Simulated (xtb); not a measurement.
C2H9NSi2: frequency calculation (part 2 of 2)

C2H9NSi2; GFN2-xTB (xtb 6.7.1). The geometry was optimised with GFN2-xTB. The settings are looser than a standard set-up, so the numbers are not reference values.

Geometry of the input (Å):
```
C  -0.6351  1.1833  0.1572
C  -0.3626  0.1857  1.2892
Si 0.9952  -1.0226  0.7326
N  0.6659  -0.9141  -0.9656
Si -0.4590  0.2869  -1.5099
H  0.1034  1.9855  0.2061
H  -1.6098  1.6553  0.2877
H  -1.2749  -0.3781  1.4923
H  -0.1148  0.7111  2.2125
H  2.3536  -0.5583  1.0450
H  0.7980  -2.3935  1.2140
H  1.1158  -1.5314  -1.6179
H  0.1341  1.1150  -2.5646
H  -1.7097  -0.3248  -1.9787
```

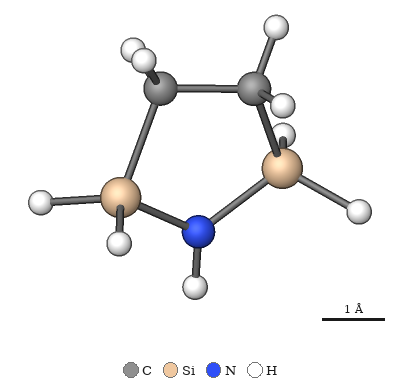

**Figure 1.** The structure as given in the input (ball-and-stick view, seen at a tilt).

## What the program printed, continued
```
 ---------------------------------------------------------------------------
     #   Z sym  total        # sym  WBO       # sym  WBO       # sym  WBO
 ---------------------------------------------------------------------------
     1   6 C    3.979 --     2 C    1.033     7 H    0.989     6 H    0.987
                             5 Si   0.888
     2   6 C    3.979 --     1 C    1.033     9 H    0.989     8 H    0.987
                             3 Si   0.888
     3  14 Si   3.720 --     4 N    1.064     2 C    0.888    10 H    0.880
                            11 H    0.877
     4   7 N    3.294 --     3 Si   1.064     5 Si   1.064    12 H    0.976
Molecule has the following symmetry elements: (C2)
It seems to be the C2 point group
     5  14 Si   3.720 --     4 N    1.064     1 C    0.888    14 H    0.880
                            13 H    0.877
     6   1 H    1.000 --     1 C    0.987
     7   1 H    1.000 --     1 C    0.989
     8   1 H    1.000 --     2 C    0.987
     9   1 H    1.000 --     2 C    0.989
    10   1 H    0.991 --     3 Si   0.880
    11   1 H    0.989 --     3 Si   0.877
    12   1 H    0.983 --     4 N    0.976
    13   1 H    0.989 --     5 Si   0.877
    14   1 H    0.991 --     5 Si   0.880
 ---------------------------------------------------------------------------

Topologies differ in total number of bonds
Writing topology from bond orders to xtbtopo.mol

molecular dipole:
                 x           y           z       tot (Debye)
 q only:        0.183      -0.252      -0.266
   full:        0.052      -0.071      -0.075       0.293
molecular quadrupole (traceless):
                xx          xy          yy          xz          yz          zz
 q only:       -0.161      -0.783      -0.526       1.025      -0.584       0.687
  q+dip:        0.634       0.680       0.111      -0.687       1.021      -0.746
   full:       -0.592      -1.291       0.039      -0.832       1.329       0.553

           -------------------------------------------------
          |               Frequency Printout                |
           -------------------------------------------------
 projected vibrational frequencies (cm⁻¹)
eigval :       -0.00     0.00     0.00     0.00     0.00     0.00
eigval :       96.79   154.07   352.91   376.04   398.04   478.30
eigval :      501.14   534.15   539.28   642.91   649.82   693.24
eigval :      706.03   781.60   802.61   812.12   819.78   843.52
eigval :      927.78  1052.44  1073.04  1146.13  1149.48  1277.43
eigval :     1291.64  1489.69  1502.63  2202.55  2211.93  2235.34
eigval :     2239.22  2954.50  2967.92  2974.36  2982.20  3505.73
 reduced masses (amu)
   1: 17.88   2: 19.06   3: 16.67   4: 21.16   5: 19.71   6: 15.62   7: 12.74   8:  7.24
   9: 20.99  10: 10.68  11:  3.54  12:  3.74  13:  5.63  14:  3.24  15:  3.73  16:  4.60
  17:  3.48  18:  8.59  19: 13.57  20:  8.18  21:  6.01  22:  3.70  23:  9.75  24:  9.94
  25: 12.72  26:  8.61  27:  1.41  28:  3.92  29:  5.59  30:  3.34  31:  4.67  32:  1.81
  33:  1.95  34:  2.04  35:  2.03  36:  1.68  37:  1.68  38:  1.95  39:  1.99  40:  1.54
  41:  1.52  42:  1.87
 IR intensities (km·mol⁻¹)
   1:  0.66   2:  0.34   3:  1.00   4:  2.57   5:  0.57   6:  0.08   7:  4.59   8:  0.51
   9:  0.62  10: 23.22  11: 40.94  12:  0.03  13: 59.94  14:  4.01  15:103.79  16:117.48
  17:101.82  18: 79.24  19:  9.86  20: 66.98  21:305.32  22:530.08  23: 85.96  24:181.30
  25:151.13  26:  5.41  27: 31.53  28:  0.52  29:211.87  30:  0.56  31:  1.13  32:  1.29
  33:  1.37  34: 52.99  35:790.78  36:162.01  37:532.28  38: 21.66  39:105.74  40: 56.36
  41: 23.14  42:  2.33
 Raman intensities (Ä⁴*amu⁻¹)
   1:  0.00   2:  0.00   3:  0.00   4:  0.00   5:  0.00   6:  0.00   7:  0.00   8:  0.00
   9:  0.00  10:  0.00  11:  0.00  12:  0.00  13:  0.00  14:  0.00  15:  0.00  16:  0.00
  17:  0.00  18:  0.00  19:  0.00  20:  0.00  21:  0.00  22:  0.00  23:  0.00  24:  0.00
  25:  0.00  26:  0.00  27:  0.00  28:  0.00  29:  0.00  30:  0.00  31:  0.00  32:  0.00
  33:  0.00  34:  0.00  35:  0.00  36:  0.00  37:  0.00  38:  0.00  39:  0.00  40:  0.00
  41:  0.00  42:  0.00
 output can be read by thermo (or use thermo option).
 writing <g98.out> molden fake output.
 recommended (thermochemical) frequency scaling factor: 1.0
           -------------------------------------------------
          |             Thermodynamic Functions             |
           -------------------------------------------------

c2  symmetry found (for desy threshold:  0.10E+00) used in thermo

          ...................................................
          :                      SETUP                      :
          :.................................................:
          :  # frequencies                          36      :
          :  # imaginary freq.                       0      :
          :  linear?                             false      :
          :  only rotor calc.                    false      :
          :  symmetry                               c2      :
          :  rotational number                       2      :
          :  scaling factor                  1.0000000      :
          :  rotor cutoff                   50.0000000 cm⁻¹ :
          :  imag. cutoff                  -20.0000000 cm⁻¹ :
          :.................................................:

    mode    ω/cm⁻¹     T·S(HO)/kcal·mol⁻¹    T·S(FR)/kcal·mol⁻¹   T·S(vib)
   ------------------------------------------------------------------------
       1     96.79    -1.04887 ( 93.35%)    -0.86059 (  6.65%)    -1.03636
       2    154.07    -0.78155 ( 98.90%)    -0.72298 (  1.10%)    -0.78091
   ------------------------------------------------------------------------

   temp. (K)  partition function   enthalpy   heat capacity  entropy
                                   cal/mol     cal/K/mol   cal/K/mol   J/K/mol
 298.15  VIB   16.8                 2696.468     21.972     14.605
         ROT  0.825E+05              888.752      2.981     25.479
         INT  0.138E+07             3585.221     24.953     40.083
         TR   0.102E+28             1481.254      4.968     39.796
         TOT                        5066.4746    29.9211    79.8791   334.2140

       T/K    H(0)-H(T)+PV         H(T)/Eh          T*S/Eh         G(T)/Eh
   ------------------------------------------------------------------------
    298.15    0.807394E-02    0.111426E+00    0.379531E-01    0.734730E-01
   ------------------------------------------------------------------------

         :::::::::::::::::::::::::::::::::::::::::::::::::::::
         ::                  THERMODYNAMIC                  ::
         :::::::::::::::::::::::::::::::::::::::::::::::::::::
         :: total free energy         -15.212739972940 Eh   ::
         ::.................................................::
         :: total energy              -15.286213005058 Eh   ::
         :: zero point energy           0.103352209057 Eh   ::
         :: G(RRHO) w/o ZPVE           -0.029879176938 Eh   ::
         :: G(RRHO) contrib.            0.073473032119 Eh   ::
         :::::::::::::::::::::::::::::::::::::::::::::::::::::

           -------------------------------------------------
          | TOTAL ENERGY              -15.286213005058 Eh   |
          | TOTAL ENTHALPY            -15.174786854856 Eh   |
          | TOTAL FREE ENERGY         -15.212739972940 Eh   |
          | GRADIENT NORM               0.000029773505 Eh/α |
          | HOMO-LUMO GAP               4.989602423434 eV   |
           -------------------------------------------------

------------------------------------------------------------------------
------------------------------------------------------------------------
 total:
 *  cpu-time:     0 d,  0 h,  0 min,  0.565 sec
 * ratio c/w:     0.998 speedup
 SCF:
 *  cpu-time:     0 d,  0 h,  0 min,  0.010 sec
 * ratio c/w:     0.938 speedup
 analytical hessian:
 *  cpu-time:     0 d,  0 h,  0 min,  0.539 sec
 * ratio c/w:     0.999 speedup
```

## File vibspectrum
```
$vibrational spectrum
#  mode     symmetry     wave number   IR intensity    selection rules
#                         cm**(-1)      (km*mol⁻¹)        IR
     1                      -0.00         0.00000          -
     2                       0.00         0.00000          -
     3                       0.00         0.00000          -
     4                       0.00         0.00000          -
     5                       0.00         0.00000          -
     6                       0.00         0.00000          -
     7        a             96.79         4.58995         YES
     8        a            154.07         0.50752         YES
     9        a            352.91         0.62266         YES
    10        a            376.04        23.22090         YES
    11        a            398.04        40.93643         YES
    12        a            478.30         0.03438         YES
    13        a            501.14        59.93552         YES
    14        a            534.15         4.00741         YES
    15        a            539.28       103.79246         YES
    16        a            642.91       117.47875         YES
    17        a            649.82       101.82315         YES
    18        a            693.24        79.23961         YES
    19        a            706.03         9.86052         YES
    20        a            781.60        66.98054         YES
    21        a            802.61       305.32470         YES
    22        a            812.12       530.07993         YES
    23        a            819.78        85.96049         YES
    24        a            843.52       181.29862         YES
    25        a            927.78       151.13414         YES
    26        a           1052.44         5.40986         YES
    27        a           1073.04        31.52534         YES
    28        a           1146.13         0.51681         YES
    29        a           1149.48       211.87465         YES
    30        a           1277.43         0.56321         YES
    31        a           1291.64         1.13307         YES
    32        a           1489.69         1.29438         YES
    33        a           1502.63         1.37081         YES
    34        a           2202.55        52.99122         YES
    35        a           2211.93       790.78235         YES
    36        a           2235.34       162.00718         YES
    37        a           2239.22       532.28319         YES
    38        a           2954.50        21.66452         YES
    39        a           2967.92       105.73790         YES
    40        a           2974.36        56.36002         YES
    41        a           2982.20        23.14119         YES
    42        a           3505.73         2.32541         YES
$end
```

## Standard error
```
normal termination of xtb
```

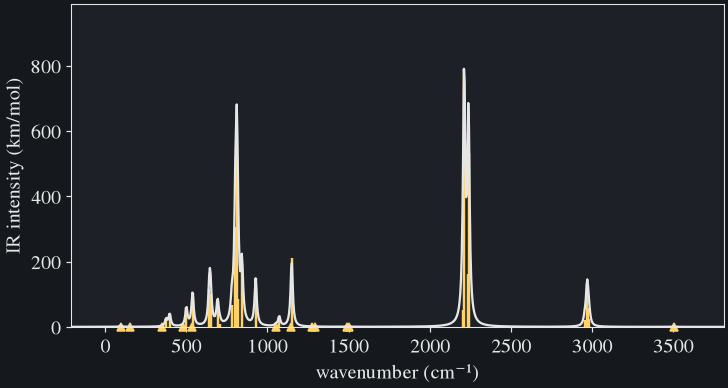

**Figure 2.** Harmonic infrared spectrum, unscaled: sticks (degenerate modes added up, dark ones marked on the axis) with a Lorentzian envelope of 16 cm⁻¹ full width, scaled to the tallest stick. 36 modes from 97 to 3506 cm⁻¹, none imaginary. The strongest line is at 2212 cm⁻¹ (791 km/mol).

## Results in brief

| quantity | value |
| --- | --- |
| outcome | converged |
| electrons treated | 30 |
| total energy | −15.286213 hartree |
| dispersion energy | −0.010383 hartree |
| basis functions | 41 |
| HOMO | −10.06 eV |
| LUMO | −5.07 eV |
| zero-point energy | 0.103352 hartree |
| dipole moment | 0.29 D |
| wavenumbers, lowest and highest | 97 and 3506 cm⁻¹ |
| hardware | 1 thread of Intel Xeon @ 2.70GHz, 189 GiB of memory available, shared host |
| wall time | 0.6 s |
| peak memory | 0.071 GiB |

Settings noted for this run: method = gfn2-xtb; task = frequencies; x = {"hess_scc_accuracy": 10}; geo = {"prev": "A"}. These settings are looser than, or depart from, a standard set-up, so the numbers are not reference values for this system.
